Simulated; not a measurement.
# Infrared lines of GeBr₂

GeBr₂, trigonal, space group P3̄m1 (No. 164), with a = 3.916 Å and c = 6.113 Å. Zone-centre modes computed with LDA by linear response. Each line is drawn with a width of 6 cm⁻¹, chosen for the plot; the lines are those of transverse modes, and the longitudinal ones of polar modes lie higher.

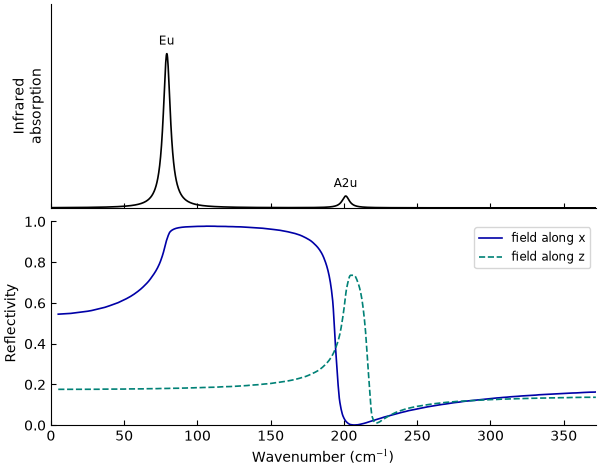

**At which wavenumber is the strongest infrared line?** 79.1 cm⁻¹.

**How many lines does the infrared spectrum show, counting those above 3 % of the strongest?** Two, although there are 6 optical modes at the zone centre.

| frequency (cm⁻¹) | modes | symmetry | infrared (strongest = 100) |
| --- | --- | --- | --- |
| 79.1 | 2 | Eu | 100 |
| 111.5 | 2 | Eg | 0 |
| 138.6 | 1 | A1g | 0 |
| 201.2 | 1 | A2u | 7.6 |

With the field along x more than 80 % of the light is reflected from about 75 to 185 cm⁻¹: the reststrahlen band. The reflectivity treats each mode as an oscillator whose damping is assumed to be 2 % of its frequency.

The structure was drawn up for calculations; no measured crystal of this kind stands behind it.

Run time: 1.7 min on 4 threads of Arm Neoverse V2, shared host (DFPT phonons, LDA, GeBr2, 3 atoms, k-mesh 9×9×4, cutoff 1061.2 eV).
